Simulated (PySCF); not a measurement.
# C₂H₉GeN: core binding energies at several levels of theory

Aim: compute the core binding energies of C₂H₉GeN (`C[CH2][GeH2][NH2]`) at several levels, and see how far they spread and what each costs.

Programs: PySCF 2.14.0, with density-fitted response routines of our own. Each step states its level of theory. These are calculated values for one molecule in the gas phase, unless marked as measured. Atoms count from 0, in the outputs and in this text.

## (1) The starting structure

13 atoms, charge 0, multiplicity 1; geometry from: GFN2-xTB. The atoms were then displaced at random by about 0.01 Å, so the start is not that level's minimum.

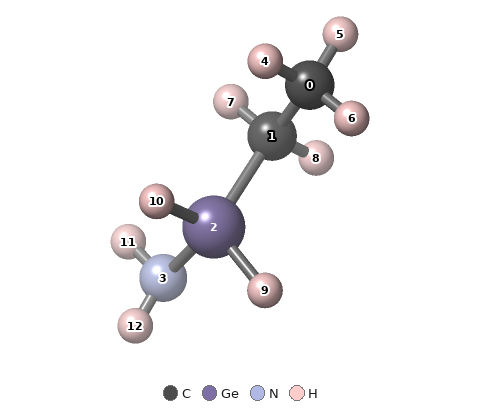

The starting geometry (carbon dark grey, germanium purple, nitrogen light blue, hydrogen pink), atoms numbered.

## (2) Optimising the geometry at PBE0-D3(BJ)/def2-SVP

Job settings and geometry (Å):

```
{"job": {"xc": "PBE0", "basis": "def2-SVP", "d3": "d3bj", "grid": 1, "shake": 0.01, "kind": "geom"}, "charge": 0, "multiplicity": 1}
C     -1.951000    -0.200650    -0.520070
C     -0.622200    -0.622480     0.008820
Ge     0.859340     0.540960    -0.564010
N      2.399210    -0.034180     0.311390
H     -2.203970     0.829490    -0.203870
H     -2.765680    -0.833370    -0.177300
H     -1.965040    -0.182870    -1.612270
H     -0.631520    -0.638610     1.097550
H     -0.403530    -1.630330    -0.300100
H      1.223470     0.415690    -2.002980
H      0.547230     2.008400    -0.306160
H      2.308880    -0.091980     1.328530
H      3.210620     0.423040     0.068890
```

Started as:

```console
$ OMP_NUM_THREADS=1 python probes_run.py task.json out
```

One launch serves the whole session: the jobs run in the order shown.

The log of the run:

```text
step   0  E = -2212.60329760  max force = 0.058072
step   1  E = -2212.60886127  max force = 0.014368
step   2  E = -2212.60970477  max force = 0.005391
step   3  E = -2212.60989874  max force = 0.002018
step   4  E = -2212.60993957  max force = 0.001628
step   5  E = -2212.60995795  max force = 0.000250
step   6  E = -2212.60996692  max force = 0.000537
step   7  E = -2212.60998775  max force = 0.001333
step   8  E = -2212.61001639  max force = 0.001518
step   9  E = -2212.61004567  max force = 0.000926
step  10  E = -2212.61005845  max force = 0.000232
optimisation converged
```

It took 58 s on 1 thread of Arm Neoverse V1, shared host; peak memory 0.5 GiB.

Relaxation path:

```tsv
step	energy from step 0 (eV)	largest force component (eV/Å)
0	0.0000	2.9862
1	-0.1514	0.7388
2	-0.1743	0.2772
3	-0.1796	0.1038
4	-0.1807	0.0837
5	-0.1812	0.0129
6	-0.1815	0.0276
7	-0.1820	0.0685
8	-0.1828	0.0781
9	-0.1836	0.0476
10	-0.1840	0.0119
```

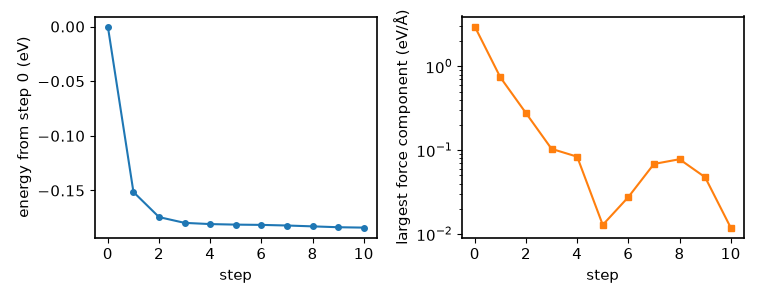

Energy and largest force along the relaxation.

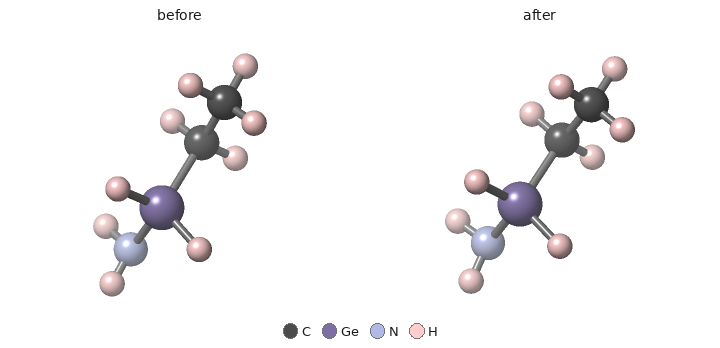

Before and after, at one scale.

Distances of close pairs at the start and the end, largest changes first:

```tsv
bond	before (Å)	after (Å)	change (Å)
N3–H12	0.962	1.017	+0.055
Ge2–H9	1.490	1.543	+0.054
Ge2–H10	1.522	1.555	+0.033
C0–C1	1.491	1.524	+0.032
C1–H8	1.077	1.102	+0.025
Ge2–N3	1.862	1.842	-0.020
C0–H5	1.087	1.102	+0.015
C1–H7	1.089	1.103	+0.014
```

The next job starts from the end point, and lists it.

```tsv
at the end point	value
point group (found at 0.08 Å tolerance)	C1
rotational constants (GHz, main isotopes)	12.199, 2.532, 2.226
dipole moment (D)	0.89
```

## (3) Core holes by ΔSCF: SCAN, X2C

Job settings and geometry (Å):

```
{"job": {"kind": "xps"}, "charge": 0, "multiplicity": 1}
C     -1.924329    -0.257277    -0.680594
C     -0.623186    -0.603047     0.032583
Ge     0.870191     0.555868    -0.465170
N      2.364390    -0.004169     0.455491
H     -2.246757     0.773605    -0.462783
H     -2.745727    -0.926341    -0.378200
H     -1.822829    -0.340983    -1.774597
H     -0.748288    -0.535372     1.126611
H     -0.314120    -1.639684    -0.177920
H      1.211091     0.415668    -1.963898
H      0.471798     2.035414    -0.197260
H      2.302923     0.120362     1.463081
H      3.230474     0.426800     0.141782
```

Method: delta-SCF UKS SCAN, pcX-2 on the ionised atom, pcseg-1 elsewhere, spin-free X2C.

The log of the run:

```text
ground state, core basis on atom 0 (C), 145 functions
  cycle   1  E = -2230.23190032  |g| = 5.97e-01
  cycle   2  E = -2230.09755710  |g| = 9.29e-01
  cycle   3  E = -2230.31631695  |g| = 8.90e-02
  cycle   4  E = -2230.31812948  |g| = 4.71e-02
  cycle   5  E = -2230.31867355  |g| = 9.38e-03
  cycle   6  E = -2230.31869581  |g| = 2.92e-03
  cycle   7  E = -2230.31869784  |g| = 1.29e-03
  cycle   8  E = -2230.31870144  |g| = 2.11e-04
  E(ground) = -2230.45725797 Eh
hole in C 1s of atom 0
  cycle   1  E = -2219.07882335  |g| = 1.50e+00
  cycle   2  E = -2217.56528139  |g| = 2.14e+00
  cycle   3  E = -2219.44732489  |g| = 6.11e-01
  cycle   4  E = -2219.56374246  |g| = 3.94e-01
  cycle   5  E = -2219.63419674  |g| = 8.54e-02
  cycle   6  E = -2219.63749046  |g| = 2.00e-02
  cycle   7  E = -2219.63771121  |g| = 6.15e-03
  cycle   8  E = -2219.63773575  |g| = 2.14e-03
  cycle   9  E = -2219.63773962  |g| = 1.25e-03
  cycle  10  E = -2219.63774417  |g| = 6.62e-04
  cycle  11  E = -2219.63774280  |g| = 1.80e-04
  E(ion) = -2219.77563009 Eh   <S^2> = 0.7682   hole on atom = 1.000   binding energy = 290.662 eV
ground state, core basis on atom 1 (C), 145 functions
  cycle   1  E = -2230.32024238  |g| = 5.84e-02
  cycle   2  E = -2230.32018468  |g| = 2.40e-02
  cycle   3  E = -2230.32022355  |g| = 2.11e-02
  cycle   4  E = -2230.32032997  |g| = 2.12e-03
  cycle   5  E = -2230.32033078  |g| = 3.73e-04
  E(ground) = -2230.45916896 Eh
hole in C 1s of atom 1
  cycle   1  E = -2219.07837462  |g| = 1.51e+00
  cycle   2  E = -2218.28573626  |g| = 1.89e+00
  cycle   3  E = -2219.60412069  |g| = 3.54e-01
  cycle   4  E = -2219.64190683  |g| = 1.86e-01
  cycle   5  E = -2219.65600299  |g| = 6.92e-02
  cycle   6  E = -2219.65816951  |g| = 8.72e-03
  cycle   7  E = -2219.65820672  |g| = 5.30e-03
  cycle   8  E = -2219.65822082  |g| = 1.49e-03
  cycle   9  E = -2219.65822258  |g| = 7.03e-04
  cycle  10  E = -2219.65822350  |g| = 2.04e-04
  E(ion) = -2219.79618965 Eh   <S^2> = 0.7694   hole on atom = 1.000   binding energy = 290.154 eV
ground state, core basis on atom 3 (N), 145 functions
  cycle   1  E = -2230.33461439  |g| = 7.38e-02
  cycle   2  E = -2230.33460076  |g| = 2.08e-02
  cycle   3  E = -2230.33452102  |g| = 2.86e-02
  cycle   4  E = -2230.33469790  |g| = 3.75e-03
  cycle   5  E = -2230.33469946  |g| = 7.96e-04
  cycle   6  E = -2230.33469926  |g| = 6.70e-05
  E(ground) = -2230.47195802 Eh
hole in N 1s of atom 3
  cycle   1  E = -2214.77043865  |g| = 1.86e+00
  cycle   2  E = -2214.17440855  |g| = 2.04e+00
  cycle   3  E = -2215.43057983  |g| = 3.64e-01
  cycle   4  E = -2215.46632352  |g| = 1.39e-01
  cycle   5  E = -2215.47595219  |g| = 4.77e-02
  cycle   6  E = -2215.47717745  |g| = 1.04e-02
  cycle   7  E = -2215.47723500  |g| = 3.87e-03
  cycle   8  E = -2215.47724212  |g| = 1.42e-03
  cycle   9  E = -2215.47724233  |g| = 4.63e-04
  E(ion) = -2215.61406949 Eh   <S^2> = 0.7657   hole on atom = 1.000   binding energy = 404.304 eV
```

Run time: 17 s. Hardware: 1 thread of Arm Neoverse V1, shared host; peak memory 0.51 GiB.

Binding energies by hole, beside the orbital energy of the ground state; the difference holds orbital relaxation and, for a density functional, its self-interaction error:

```tsv
hole	stands for	environment	ΔSCF (eV)	−ε (eV)	⟨S²⟩
C1s on C0	C0	methyl carbon	290.66	273.5	0.768
C1s on C1	C1	sp3 CH2 bonded to Ge	290.15	273.6	0.769
N1s on N3	N3	nitrogen bonded to Ge, 2 H	404.30	385.4	0.766
```

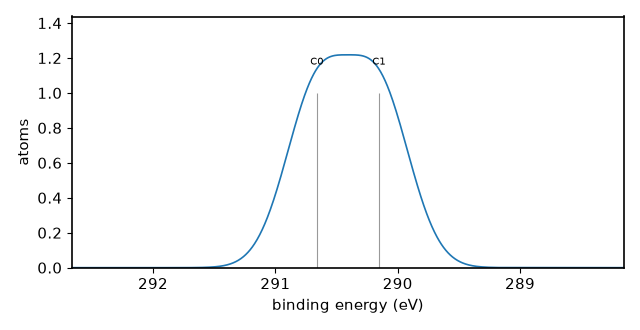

The C1s photoelectron lines, weighted by the number of atoms. Lines are broadened to a width of 0.60 eV (Gaussian).

## (4) X-ray photoelectron lines: B3LYP, X2C

Settings changed since step 3:

```diff
@@ -1,2 +1,2 @@
-{"job": {"kind": "xps"}, "charge": 0, "multiplicity": 1}
+{"job": {"kind": "xps", "xc": "B3LYP"}, "charge": 0, "multiplicity": 1}
 C     -1.924329    -0.257277    -0.680594
```

Level: delta-SCF UKS B3LYP, pcX-2 on the ionised atom, pcseg-1 elsewhere, spin-free X2C.

The log of the run:

```text
ground state, core basis on atom 0 (C), 145 functions
  cycle   1  E = -2230.41823992  |g| = 5.17e-01
  cycle   2  E = -2230.34615495  |g| = 7.50e-01
  cycle   3  E = -2230.48173063  |g| = 6.26e-02
  cycle   4  E = -2230.48245947  |g| = 3.37e-02
  cycle   5  E = -2230.48273141  |g| = 4.89e-03
  cycle   6  E = -2230.48273504  |g| = 1.97e-03
  cycle   7  E = -2230.48273653  |g| = 2.17e-04
  E(ground) = -2230.48679157 Eh
hole in C 1s of atom 0
  cycle   1  E = -2219.24592800  |g| = 1.51e+00
  cycle   2  E = -2218.78199480  |g| = 1.69e+00
  cycle   3  E = -2219.76717250  |g| = 2.66e-01
  cycle   4  E = -2219.79010866  |g| = 1.20e-01
  cycle   5  E = -2219.79621279  |g| = 3.34e-02
  cycle   6  E = -2219.79671003  |g| = 4.34e-03
  cycle   7  E = -2219.79672232  |g| = 1.80e-03
  cycle   8  E = -2219.79672625  |g| = 9.23e-04
  cycle   9  E = -2219.79672717  |g| = 3.91e-04
  E(ion) = -2219.80086746 Eh   <S^2> = 0.7599   hole on atom = 1.000   binding energy = 290.779 eV
ground state, core basis on atom 1 (C), 145 functions
  cycle   1  E = -2230.48384694  |g| = 4.21e-02
  cycle   2  E = -2230.48381137  |g| = 1.77e-02
  cycle   3  E = -2230.48382042  |g| = 1.65e-02
  cycle   4  E = -2230.48388969  |g| = 1.36e-03
  cycle   5  E = -2230.48388990  |g| = 3.15e-04
  E(ground) = -2230.48815444 Eh
hole in C 1s of atom 1
  cycle   1  E = -2219.24672281  |g| = 1.52e+00
  cycle   2  E = -2218.62315238  |g| = 1.82e+00
  cycle   3  E = -2219.78615121  |g| = 2.77e-01
  cycle   4  E = -2219.81331045  |g| = 1.09e-01
  cycle   5  E = -2219.81785587  |g| = 4.14e-02
  cycle   6  E = -2219.81862233  |g| = 4.74e-03
  cycle   7  E = -2219.81863456  |g| = 2.27e-03
  cycle   8  E = -2219.81863881  |g| = 7.69e-04
  cycle   9  E = -2219.81864047  |g| = 2.13e-04
  E(ion) = -2219.82286891 Eh   <S^2> = 0.7607   hole on atom = 1.000   binding energy = 290.217 eV
ground state, core basis on atom 3 (N), 145 functions
  cycle   1  E = -2230.49787981  |g| = 5.40e-02
  cycle   2  E = -2230.49781471  |g| = 2.57e-02
  cycle   3  E = -2230.49782710  |g| = 2.50e-02
  cycle   4  E = -2230.49796983  |g| = 2.46e-03
  cycle   5  E = -2230.49796951  |g| = 5.84e-04
  cycle   6  E = -2230.49797157  |g| = 6.58e-05
  E(ground) = -2230.50226150 Eh
hole in N 1s of atom 3
  cycle   1  E = -2214.94410089  |g| = 1.87e+00
  cycle   2  E = -2214.45774790  |g| = 2.00e+00
  cycle   3  E = -2215.61282786  |g| = 2.92e-01
  cycle   4  E = -2215.63836128  |g| = 8.72e-02
  cycle   5  E = -2215.64183461  |g| = 3.03e-02
  cycle   6  E = -2215.64231636  |g| = 4.34e-03
  cycle   7  E = -2215.64232741  |g| = 1.90e-03
  cycle   8  E = -2215.64232819  |g| = 7.27e-04
  cycle   9  E = -2215.64232943  |g| = 2.14e-04
  E(ion) = -2215.64659302 Eh   <S^2> = 0.7591   hole on atom = 1.000   binding energy = 404.243 eV
```

Run time: 22 s. Hardware: 1 thread of Arm Neoverse V1, shared host; peak memory 0.56 GiB.

Binding energies by hole, beside the orbital energy of the ground state; the difference holds orbital relaxation and, for a density functional, its self-interaction error:

```tsv
hole	stands for	environment	ΔSCF (eV)	−ε (eV)	⟨S²⟩
C1s on C0	C0	methyl carbon	290.78	276.9	0.760
C1s on C1	C1	sp3 CH2 bonded to Ge	290.22	276.9	0.761
N1s on N3	N3	nitrogen bonded to Ge, 2 H	404.24	389.1	0.759
```

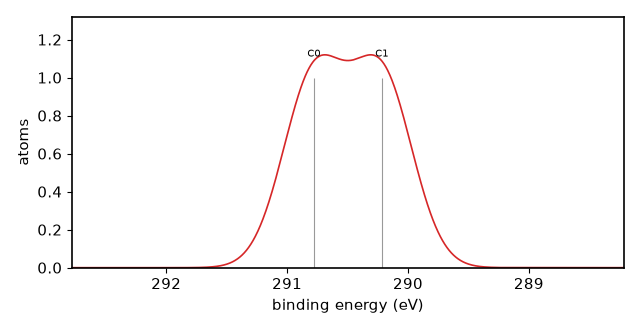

The C1s photoelectron lines, weighted by the number of atoms. Lines are broadened to a width of 0.60 eV (Gaussian).

## (5) X-ray photoelectron lines: PBE0, X2C

Settings changed since step 4:

```diff
@@ -1,2 +1,2 @@
-{"job": {"kind": "xps", "xc": "B3LYP"}, "charge": 0, "multiplicity": 1}
+{"job": {"kind": "xps", "xc": "PBE0"}, "charge": 0, "multiplicity": 1}
 C     -1.924329    -0.257277    -0.680594
```

Level: delta-SCF UKS PBE0, pcX-2 on the ionised atom, pcseg-1 elsewhere, spin-free X2C.

The log of the run:

```text
ground state, core basis on atom 0 (C), 145 functions
  cycle   1  E = -2229.94496246  |g| = 4.48e-01
  cycle   2  E = -2229.90969773  |g| = 5.91e-01
  cycle   3  E = -2229.99295777  |g| = 4.80e-02
  cycle   4  E = -2229.99337234  |g| = 2.61e-02
  cycle   5  E = -2229.99353425  |g| = 3.79e-03
  cycle   6  E = -2229.99353696  |g| = 1.33e-03
  cycle   7  E = -2229.99353703  |g| = 1.97e-04
  E(ground) = -2229.99684426 Eh
hole in C 1s of atom 0
  cycle   1  E = -2218.77864553  |g| = 1.51e+00
  cycle   2  E = -2218.46914049  |g| = 1.55e+00
  cycle   3  E = -2219.30397290  |g| = 2.44e-01
  cycle   4  E = -2219.32589296  |g| = 7.49e-02
  cycle   5  E = -2219.32812112  |g| = 2.80e-02
  cycle   6  E = -2219.32847416  |g| = 3.92e-03
  cycle   7  E = -2219.32848711  |g| = 1.85e-03
  cycle   8  E = -2219.32849032  |g| = 9.45e-04
  cycle   9  E = -2219.32849057  |g| = 3.38e-04
  E(ion) = -2219.33187288 Eh   <S^2> = 0.7630   hole on atom = 1.000   binding energy = 290.209 eV
ground state, core basis on atom 1 (C), 145 functions
  cycle   1  E = -2229.99531281  |g| = 5.81e-02
  cycle   2  E = -2229.99530249  |g| = 1.51e-02
  cycle   3  E = -2229.99529433  |g| = 1.58e-02
  cycle   4  E = -2229.99535675  |g| = 1.19e-03
  cycle   5  E = -2229.99535848  |g| = 2.07e-04
  E(ground) = -2229.99883952 Eh
hole in C 1s of atom 1
  cycle   1  E = -2218.77766861  |g| = 1.52e+00
  cycle   2  E = -2218.30620921  |g| = 1.69e+00
  cycle   3  E = -2219.31899478  |g| = 2.63e-01
  cycle   4  E = -2219.34537469  |g| = 8.53e-02
  cycle   5  E = -2219.34813001  |g| = 3.48e-02
  cycle   6  E = -2219.34867764  |g| = 4.17e-03
  cycle   7  E = -2219.34869043  |g| = 2.15e-03
  cycle   8  E = -2219.34869425  |g| = 8.45e-04
  cycle   9  E = -2219.34869547  |g| = 2.06e-04
  E(ion) = -2219.35214367 Eh   <S^2> = 0.7642   hole on atom = 1.000   binding energy = 289.711 eV
ground state, core basis on atom 3 (N), 145 functions
  cycle   1  E = -2230.00881328  |g| = 7.45e-02
  cycle   2  E = -2230.00874400  |g| = 2.97e-02
  cycle   3  E = -2230.00875435  |g| = 2.89e-02
  cycle   4  E = -2230.00895263  |g| = 2.71e-03
  cycle   5  E = -2230.00895593  |g| = 5.12e-04
  cycle   6  E = -2230.00895499  |g| = 5.50e-05
  E(ground) = -2230.01246009 Eh
hole in N 1s of atom 3
  cycle   1  E = -2214.47105050  |g| = 1.87e+00
  cycle   2  E = -2214.12312028  |g| = 1.88e+00
  cycle   3  E = -2215.14549620  |g| = 2.72e-01
  cycle   4  E = -2215.16848731  |g| = 7.19e-02
  cycle   5  E = -2215.17081615  |g| = 2.50e-02
  cycle   6  E = -2215.17114394  |g| = 3.71e-03
  cycle   7  E = -2215.17115307  |g| = 1.69e-03
  cycle   8  E = -2215.17115480  |g| = 7.71e-04
  cycle   9  E = -2215.17115573  |g| = 1.93e-04
  E(ion) = -2215.17463260 Eh   <S^2> = 0.7612   hole on atom = 1.000   binding energy = 403.758 eV
```

It took 21 s on 1 thread of Arm Neoverse V1, shared host; peak memory 0.56 GiB.

The holes in one table. −ε is the ground-state orbital energy:

```tsv
hole	stands for	environment	ΔSCF (eV)	−ε (eV)	⟨S²⟩
C1s on C0	C0	methyl carbon	290.21	278.2	0.763
C1s on C1	C1	sp3 CH2 bonded to Ge	289.71	278.3	0.764
N1s on N3	N3	nitrogen bonded to Ge, 2 H	403.76	390.9	0.761
```

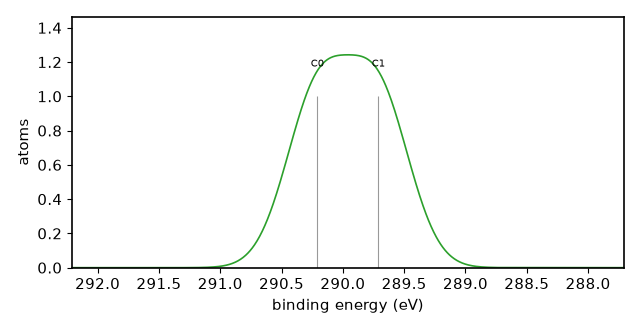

The C1s photoelectron lines, weighted by the number of atoms. Lines are broadened to a width of 0.60 eV (Gaussian).

## (6) X-ray photoelectron lines: PBE, X2C

Settings changed since step 5:

```diff
@@ -1,2 +1,2 @@
-{"job": {"kind": "xps", "xc": "PBE0"}, "charge": 0, "multiplicity": 1}
+{"job": {"kind": "xps", "xc": "PBE"}, "charge": 0, "multiplicity": 1}
 C     -1.924329    -0.257277    -0.680594
```

Level: delta-SCF UKS PBE, pcX-2 on the ionised atom, pcseg-1 elsewhere, spin-free X2C.

The log of the run:

```text
ground state, core basis on atom 0 (C), 145 functions
  cycle   1  E = -2229.82777672  |g| = 6.28e-01
  cycle   2  E = -2229.58760352  |g| = 1.15e+00
  cycle   3  E = -2229.92230460  |g| = 1.16e-01
  cycle   4  E = -2229.92523623  |g| = 6.01e-02
  cycle   5  E = -2229.92608335  |g| = 1.08e-02
  cycle   6  E = -2229.92611876  |g| = 5.02e-03
  cycle   7  E = -2229.92612385  |g| = 6.18e-04
  cycle   8  E = -2229.92612404  |g| = 1.52e-04
  E(ground) = -2229.93067089 Eh
hole in C 1s of atom 0
  cycle   1  E = -2218.72322036  |g| = 1.52e+00
  cycle   2  E = -2215.53203809  |g| = 2.54e+00
  cycle   3  E = -2218.83519875  |g| = 9.31e-01
  cycle   4  E = -2219.20875373  |g| = 3.83e-01
  cycle   5  E = -2219.26608146  |g| = 1.33e-01
  cycle   6  E = -2219.27393833  |g| = 3.26e-02
  cycle   7  E = -2219.27455063  |g| = 6.37e-03
  cycle   8  E = -2219.27457347  |g| = 2.85e-03
  cycle   9  E = -2219.27457658  |g| = 9.48e-04
  cycle  10  E = -2219.27457750  |g| = 1.79e-04
  E(ion) = -2219.27923298 Eh   <S^2> = 0.7605   hole on atom = 1.000   binding energy = 289.840 eV
ground state, core basis on atom 1 (C), 145 functions
  cycle   1  E = -2229.92726302  |g| = 7.22e-02
  cycle   2  E = -2229.92716283  |g| = 2.49e-02
  cycle   3  E = -2229.92699779  |g| = 3.57e-02
  cycle   4  E = -2229.92731866  |g| = 2.98e-03
  cycle   5  E = -2229.92731931  |g| = 6.84e-04
  cycle   6  E = -2229.92731956  |g| = 1.53e-04
  E(ground) = -2229.93211485 Eh
hole in C 1s of atom 1
  cycle   1  E = -2218.72173746  |g| = 1.53e+00
  cycle   2  E = -2217.43747239  |g| = 2.19e+00
  cycle   3  E = -2219.20957400  |g| = 4.27e-01
  cycle   4  E = -2219.22456899  |g| = 3.82e-01
  cycle   5  E = -2219.29008205  |g| = 8.84e-02
  cycle   6  E = -2219.29386287  |g| = 9.00e-03
  cycle   7  E = -2219.29389729  |g| = 4.78e-03
  cycle   8  E = -2219.29390897  |g| = 1.07e-03
  cycle   9  E = -2219.29390951  |g| = 3.11e-04
  E(ion) = -2219.29866886 Eh   <S^2> = 0.7615   hole on atom = 1.000   binding energy = 289.351 eV
ground state, core basis on atom 3 (N), 145 functions
  cycle   1  E = -2229.94112147  |g| = 9.13e-02
  cycle   2  E = -2229.94087110  |g| = 3.95e-02
  cycle   3  E = -2229.94049976  |g| = 5.60e-02
  cycle   4  E = -2229.94123883  |g| = 5.52e-03
  cycle   5  E = -2229.94124737  |g| = 1.42e-03
  cycle   6  E = -2229.94124653  |g| = 1.61e-04
  E(ground) = -2229.94606597 Eh
hole in N 1s of atom 3
  cycle   1  E = -2214.41443047  |g| = 1.88e+00
  cycle   2  E = -2213.48140118  |g| = 2.28e+00
  cycle   3  E = -2215.05160050  |g| = 4.03e-01
  cycle   4  E = -2215.09202154  |g| = 2.07e-01
  cycle   5  E = -2215.11327976  |g| = 6.44e-02
  cycle   6  E = -2215.11537989  |g| = 1.18e-02
  cycle   7  E = -2215.11544907  |g| = 4.59e-03
  cycle   8  E = -2215.11545795  |g| = 9.32e-04
  cycle   9  E = -2215.11546008  |g| = 2.49e-04
  E(ion) = -2215.12024118 Eh   <S^2> = 0.7590   hole on atom = 1.000   binding energy = 403.431 eV
```

It took 11 s on 1 thread of Arm Neoverse V1, shared host; peak memory 0.56 GiB.

Binding energies by hole, beside the orbital energy of the ground state; the difference holds orbital relaxation and, for a density functional, its self-interaction error:

```tsv
hole	stands for	environment	ΔSCF (eV)	−ε (eV)	⟨S²⟩
C1s on C0	C0	methyl carbon	289.84	269.0	0.761
C1s on C1	C1	sp3 CH2 bonded to Ge	289.35	269.0	0.761
N1s on N3	N3	nitrogen bonded to Ge, 2 H	403.43	380.1	0.759
```

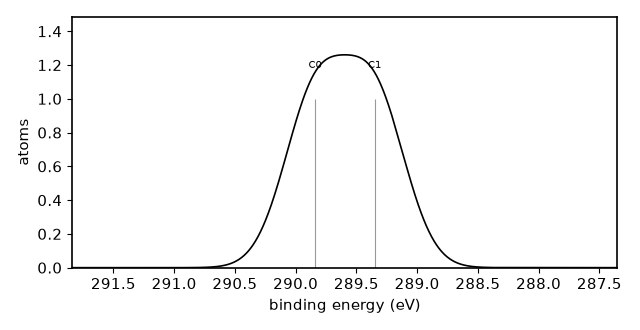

The C1s photoelectron lines, weighted by the number of atoms. Lines are broadened to a width of 0.60 eV (Gaussian).

[end of part 1 of 2]
